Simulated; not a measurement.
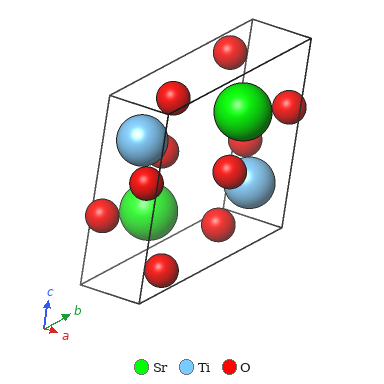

Spheres-only representation of a periodic structure, projected slightly off an axis. The box is the simulation cell; atoms on or close to its faces, edges and corners are drawn wherever they repeat.

```xyz
12
Lattice="0.0000 5.3076 0.0000 5.3076 0.0000 0.0000 2.6538 2.6538 -5.7588" Properties=species:S:1:pos:R:3 pbc="T T T"
Sr    5.3076    6.6345   -4.3191
Sr    2.6538    1.3269   -1.4397
Ti    2.6538    3.9807   -4.3191
Ti    5.3076    3.9807   -1.4397
O     3.4607    2.7141   -3.3558
O     1.2667    4.7876   -0.4764
O     1.8469    5.2474   -3.3558
O     4.0410    3.1739   -0.4764
O     4.5008    5.2474   -2.4030
O     6.6948    3.1739   -5.2825
O     6.1145    2.7141   -2.4030
O     3.9205    4.7876   -5.2825
```

Theory: DFT, PAW plane waves, r2SCAN. Numerical settings: E_cut = 500 eV, 6×6×6 k-points, Methfessel-Paxton smearing of 0.014 eV, no spin polarisation.

Q: Predict the Bader charges.

A: Sr +1.65 e; Ti +2.23 e; O -0.97 e.

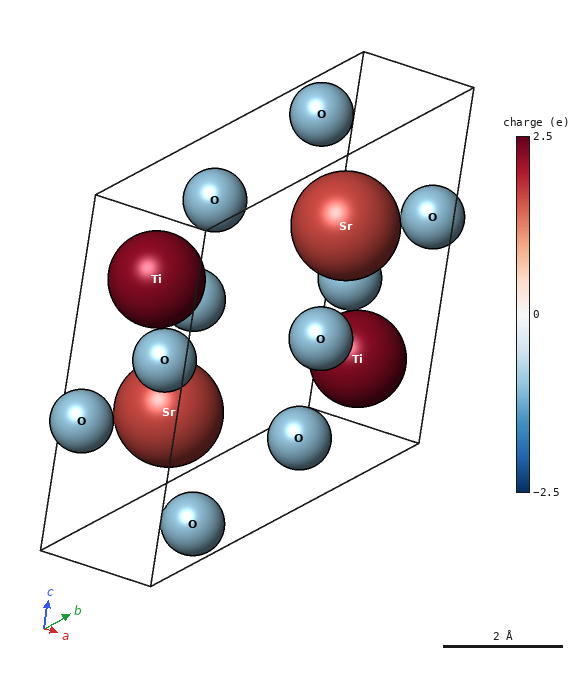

The atoms coloured by those charges.

Where the cell comes from: a generated cell, made by putting these elements into a known structure type (the compound may or may not exist in this form). No relaxation was applied. The program was used for an electronic-structure calculation on it.

At this level of theory the cell isn't at rest (compressed, at 8 GPa and force components up to 0.7 eV/Å), so its distances can differ from those at equilibrium, the more so the softer the solid.

The run behind this (12 atoms in its input) took 4.8 min of wall time on one thread of Arm Neoverse N1, with a peak memory of 1 GiB. Launch command: `dft run input.yaml --threads 1 --pin off --max-ram 2560MiB --backend cpu --events-out ev --progress --plain --runs-dir out`. The host was shared, so the time is rough. The program was a development build.
